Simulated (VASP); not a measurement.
# Y on the Ni site in Ni

How easily does Y on the Ni site form in Ni? The host is relaxed first, then a supercell is run with and without the defect.

Main program and level: VASP 6.6.1; PBEsol, spin-polarised from a ferromagnetic start (one magnetic atom a cell); plane waves and PAW (Ni), in the first sound run; inputs show where later runs differ.

**1. The host crystal**

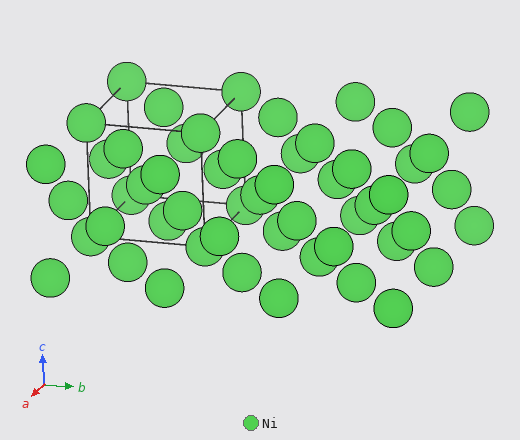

The cell as given, slightly off an axis (nickel green). 2×3×1 cells are drawn. This picture shows the conventional cell, with its axes. Some periodic images of atoms are drawn too.

Coordinates:

```cif
data_structure
_symmetry_space_group_name_H-M 'Fm-3m'
_symmetry_Int_Tables_number 225
_cell_length_a 3.4572
_cell_length_b 3.4572
_cell_length_c 3.4572
_cell_angle_alpha 90.000
_cell_angle_beta 90.000
_cell_angle_gamma 90.000
_cell_volume 41.32
loop_
_atom_site_label
_atom_site_type_symbol
_atom_site_symmetry_multiplicity
_atom_site_Wyckoff_symbol
_atom_site_fract_x
_atom_site_fract_y
_atom_site_fract_z
_atom_site_occupancy
Ni1 Ni 4 a 0.00000 0.00000 0.00000 1
```

**2. Relax the host again, on a new basis**

The volume changed by more than 5 %, so the plane waves of the start no longer fit; a second relaxation removes that error.

Contents of INCAR:

```
SYSTEM = Ni
PREC = Accurate
ENCUT = 360
EDIFF = 1E-06
NELM = 120
ISMEAR = 1
SIGMA = 0.15
LREAL = .FALSE.
ALGO = Normal
GGA = PS
NBANDS = 12
ISPIN = 2
MAGMOM = 1
LASPH = .TRUE.
LMAXMIX = 4
LORBIT = 11
LWAVE = .FALSE.
LCHARG = .FALSE.
KPAR = 8
IBRION = 2
NSW = 30
ISIF = 3
EDIFFG = -0.02
POTIM = 0.4
```

Contents of POSCAR:

```
Ni
1.0
    0.0000000000      1.7285774867      1.7285774867
    1.7285774867      0.0000000000      1.7285774867
    1.7285774867      1.7285774867      0.0000000000
Ni
1
Direct
    0.0000000000      0.0000000000      0.0000000000
```

Contents of KPOINTS:

```
Automatic mesh
0
Gamma
16 16 16
0 0 0
```

The projector-augmented-wave data sets are Ni (PBE family, release 64).

Started as:

```bash
mpirun -np 8 vasp_std
```

The log of the run:

```text
[banner, memory and clock lines left out]
running    8 mpi-ranks, on    1 nodes
 distrk:  each k-point on    1 cores,    8 groups
 distr:  one band on    1 cores,    1 groups

 POSCAR found type information on POSCAR Ni
 POSCAR found :  1 types and       1 ions
|                                                                             |
|           W    W    AA    RRRRR   N    N  II  N    N   GGGG   !!!           |
|           W    W   A  A   R    R  NN   N  II  NN   N  G    G  !!!           |
|           W    W  A    A  R    R  N N  N  II  N N  N  G       !!!           |
|           W WW W  AAAAAA  RRRRR   N  N N  II  N  N N  G  GGG   !            |
|           WW  WW  A    A  R   R   N   NN  II  N   NN  G    G                |
|           W    W  A    A  R    R  N    N  II  N    N   GGGG   !!!           |
|                                                                             |
|     For optimal performance we recommend to set                             |
|       NCORE = 2 up to number-of-cores-per-socket                            |
|     NCORE specifies how many cores store one orbital (NPAR=cpu/NCORE).      |
|     This setting can greatly improve the performance of VASP for DFT.       |
|     The default, NCORE=1 might be grossly inefficient on modern             |
|     multi-core architectures or massively parallel machines. Do your        |
|     Unfortunately you need to use the default for GW and RPA                |
|     calculations (for HF NCORE is supported but not extensively tested      |
|     yet).                                                                   |
|                                                                             |

|                                                                             |
|               ----> ADVICE to this user running VASP <----                  |
|                                                                             |
|     You enforced a specific xc type in the INCAR file but a different       |
|     [... a line on the potential file left out ...]
|     I HOPE YOU KNOW WHAT YOU ARE DOING!                                     |
|                                                                             |

 LDA part: xc-table for (Slater+PW92), standard interpolation
 POSCAR, INCAR and KPOINTS ok, starting setup
 FFT: planning ... GRIDC
 FFT: planning ... GRID_SOFT
 FFT: planning ... GRID
 WAVECAR not read
 entering main loop
       N       E                     dE             d eps       ncg     rms          rms(c)
DAV:   1     0.220291201059E+02    0.22029E+02   -0.35650E+03  7464   0.822E+02
DAV:   2    -0.663966192513E+01   -0.28669E+02   -0.26887E+02  7504   0.143E+02
DAV:   3    -0.733355062689E+01   -0.69389E+00   -0.69160E+00  7924   0.250E+01
DAV:   4    -0.733848036571E+01   -0.49297E-02   -0.49291E-02  8092   0.184E+00
DAV:   5    -0.733856852617E+01   -0.88160E-04   -0.88160E-04  8132   0.234E-01    0.111E+01
DAV:   6    -0.648470160088E+01    0.85387E+00   -0.15456E+01  8804   0.528E+01    0.596E+00
DAV:   7    -0.616265530034E+01    0.32205E+00   -0.24637E+00  8772   0.194E+01    0.200E+00
DAV:   8    -0.614470870595E+01    0.17947E-01   -0.20482E-02  9500   0.117E+00    0.100E+00
DAV:   9    -0.614196452878E+01    0.27442E-02   -0.14009E-03 10432   0.260E-01    0.295E-01
DAV:  10    -0.614116134774E+01    0.80318E-03   -0.88979E-04 10168   0.188E-01    0.394E-02
DAV:  11    -0.614116398607E+01   -0.26383E-05   -0.91362E-06  8412   0.264E-02    0.232E-02
DAV:  12    -0.614116484587E+01   -0.85980E-06   -0.21294E-06  5820   0.107E-02
   1 F= -.61411648E+01 E0= -.61413110E+01  d E =-.614116E+01  mag=     0.5823
 curvature:   0.00 expect dE= 0.000E+00 dE for cont linesearch  0.000E+00
 trial: gam= 0.00000 g(F)=  0.704E-64 g(S)=  0.212E-04 ort = 0.000E+00 (trialstep = 0.100E+01)
 search vector abs. value=  0.212E-04
 reached required accuracy - stopping structural energy minimisation
```

The job ended after 2.8 s (8 MPI ranks of AMD EPYC 9R45, shared host; peak memory 0.8 GiB; 16 s of CPU time).

The logs omit lines about the potential files and the build; timing stands in the text.

From OUTCAR (step 2):

```text
ion  position               nearest neighbor table
   1  0.000  0.000  0.000-

  LATTYP: Found a face centered cubic cell.
 ALAT       =     3.4571549734

 Subroutine GETGRP returns: Found 48 space group operations
 (whereof 48 operations were pure point group operations)

The static configuration has the point symmetry O_h .

 Found    145 irreducible k-points:

   k-points           NKPTS =    145   k-points in BZ     NKDIM =    145   number of bands    NBANDS=     12

   dimension x,y,z NGX =    16 NGY =   16 NGZ =   16
   dimension x,y,z NGXF=    32 NGYF=   32 NGZF=   32

   ENCUT  =  360.0 eV  26.46 Ry    5.14 a.u.   3.78  3.78  3.78*2*pi/ulx,y,z

   NELECT =      10.0000    total number of electrons

 k-points in reciprocal lattice and weights: Automatic mesh
   0.00000000  0.00000000  0.00000000       0.000
   0.06250000  0.00000000  0.00000000       0.002
   0.12500000  0.00000000  0.00000000       0.002
   0.18750000  0.00000000  0.00000000       0.002
   0.25000000  0.00000000  0.00000000       0.002
   0.31250000  0.00000000  0.00000000       0.002
   0.37500000  0.00000000  0.00000000       0.002
   0.43750000  0.00000000  0.00000000       0.002
   0.50000000  0.00000000  0.00000000       0.001
[...]
-0.31250000  0.50000000  0.18750000       0.003
  -0.25000000  0.50000000  0.25000000       0.001

 average (electrostatic) potential at core
       1 -81.2133

 E-fermi :   9.9534

 spin component 1
 k-point     1 :       0.0000    0.0000    0.0000
  band No.  band energies     occupation
    ...
      2       7.4093      1.00000
      3       7.4093      1.00000
      4       7.4093      1.00000
      5       8.6726      1.00000
      6       8.6726      1.00000
      7      34.0774      0.00000
      8      38.3280      0.00000
      9      38.3280      0.00000
     10      38.3280      0.00000
     11      41.4364      0.00000
    ...

 k-point     2 :       0.0625    0.0000    0.0000
  band No.  band energies     occupation
    ...
      2       7.3658      1.00000
      3       7.4463      1.00000
      4       7.4463      1.00000
      5       8.6566      1.00000
      6       8.6566      1.00000
      7      33.6157      0.00000
      8      36.4697      0.00000
      9      37.9822      0.00000
     10      37.9822      0.00000
     11      41.9522      0.00000
    ...

 k-point     3 :       0.1250    0.0000    0.0000
  band No.  band energies     occupation
    ...
      2       7.2516      1.00000
      3       7.5394      1.00000
      4       7.5394      1.00000
      5       8.6261      1.00000
      6       8.6261      1.00000
      7      31.3336      0.00000
      8      35.2447      0.00000
      9      37.3312      0.00000
     10      37.3312      0.00000
     11      42.4963      0.00000
    ...

 k-point     4 :       0.1875    0.0000    0.0000
  band No.  band energies     occupation
    ...
      2       7.1153      1.00000
      3       7.6318      1.00000
      4       7.6318      1.00000
      5       8.6353      1.00000
      6       8.6353      1.00000
      7      28.1078      0.00000
      8      34.7795      0.00000
      9      36.7172      0.00000
     10      36.7172      0.00000
     11      42.5258      0.00000
    ...

 k-point     5 :       0.2500    0.0000    0.0000
  band No.  band energies     occupation
    ...
      2       7.0490      1.00000
      3       7.6516      1.00000
      4       7.6516      1.00000
      5       8.7476      1.00000
      6       8.7477      1.00000
      7      24.8732      0.00000
      8      34.2372      0.00000
      9      36.2250      0.00000
     10      36.2250      0.00000
     11      41.8982      0.00000
    ...

 k-point     6 :       0.3125    0.0000    0.0000
  band No.  band energies     occupation
    ...
      2       7.2262      1.00000
      3       7.5927      1.00000
      4       7.5927      1.00000
      5       8.9531      1.00000
      6       8.9531      1.00000
      7      21.8251      0.00000
      8      33.6138      0.00000
      9      35.8660      0.00000
     10      35.8660      0.00000
     11      40.4914      0.00000
    ...

  Total        0.0135257      0.0135257      0.0135257      0.0000000      0.0000000     -0.0000000
  in kB        2.0978453      2.0978453      2.0978453      0.0000000      0.0000000     -0.0000000
  external PRESSURE =       2.0978453 kB  Pullay stress =       0.0000000 kB

  energy-cutoff  :      360.00
  volume of cell :       10.33
      direct lattice vectors                 reciprocal lattice vectors
     0.000000000  1.728577487  1.728577487    -0.289255185  0.289255185  0.289255185
     1.728577487  0.000000000  1.728577487     0.289255185 -0.289255185  0.289255185
     1.728577487  1.728577487  0.000000000     0.289255185  0.289255185 -0.289255185

 POSITION                                       TOTAL-FORCE (eV/Angst)
 -----------------------------------------------------------------------------------
      0.00000      0.00000      0.00000        -0.000000     -0.000000     -0.000000
 -----------------------------------------------------------------------------------
    total drift:                                0.000000      0.000000      0.000000

  FREE ENERGIE OF THE ION-ELECTRON SYSTEM (eV)
  ---------------------------------------------------
  free  energy   TOTEN  =        -6.1411648459 eV

  energy  without entropy=       -6.1416032571  energy(sigma->0) =       -6.14131098

 reached required accuracy - stopping structural energy minimisation

 total charge
# of ion       s       p       d       tot
------------------------------------------
    1        0.523   0.551   8.330   9.404

 magnetization (x)
# of ion       s       p       d       tot
------------------------------------------
    1       -0.007  -0.024   0.618   0.588

[... 6 further parts left out ...]
```

CONTCAR:

```
Ni
   1.00000000000000
     0.0000000000000000    1.7285774867000001    1.7285774867000001
     1.7285774867000001    0.0000000000000000    1.7285774867000001
     1.7285774867000001    1.7285774867000001    0.0000000000000000
  Ni
     1
Direct
     0.0000000000000000    0.0000000000000000    0.0000000000000000
```

The cell holds one magnetic atom, so no antiferromagnetic order fits into it. The PAW data sets were made with PBE, which is usual practice but a small mismatch for other functionals. The run keeps the 48 symmetry operations of its start, so it cannot find a distortion of lower symmetry.

Little changed from the start: no atom moved by 0.005 Å and no cell edge by 0.1 %.

This step gave:

```yaml
electronic_steps: 12
electrons: 10
free_energy_toten: -6.141 eV
energy_at_zero_smearing: -6.141 eV
fermi_energy: 9.953 eV
moment_of_the_cell_from_the_last_line_of_the_log: 0.58 μB
metallic: yes
```

Spin moment in the PAW sphere by atom:

```
atom  spin moment in the PAW sphere (μB)
 Ni1                               0.588
```

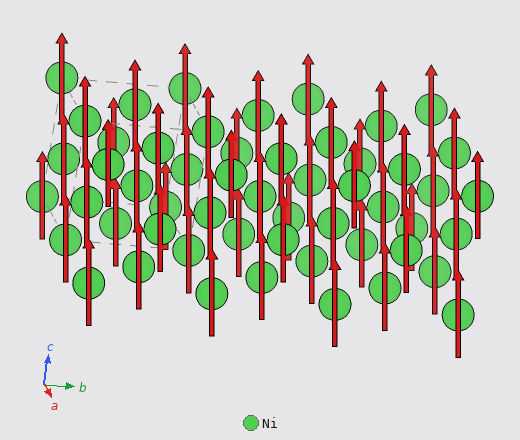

Spin moment in the PAW sphere as arrows, the longest 0.588 μB. Up and down stand for the sign. Arrows give size and sign along the axis of quantisation, drawn up and down the page. 2×3×1 conventional cells are drawn. Some periodic images of atoms are drawn too.

The start already met the threshold, so nothing moved.

[end of part 1 of 4]

[Lines on the potential files, build, host, timing and source positions are cut from VASP's logs without a mark.]

[Logs are printed without paths, hosts, clocks, repeated set-up lines and the standing remarks that a program may print on its own settings, such as how far it seeks lower states.]

[Hosts, paths, dates, database ids (printed as entryN), source tags and the programs' standing remarks are cut or masked in the printed files.]

[Runs that stopped without an error message from VASP are left out.]

[In band tables of VASP the shares of atoms and orbitals are scaled to a sum of 1 inside the atoms' spheres.]
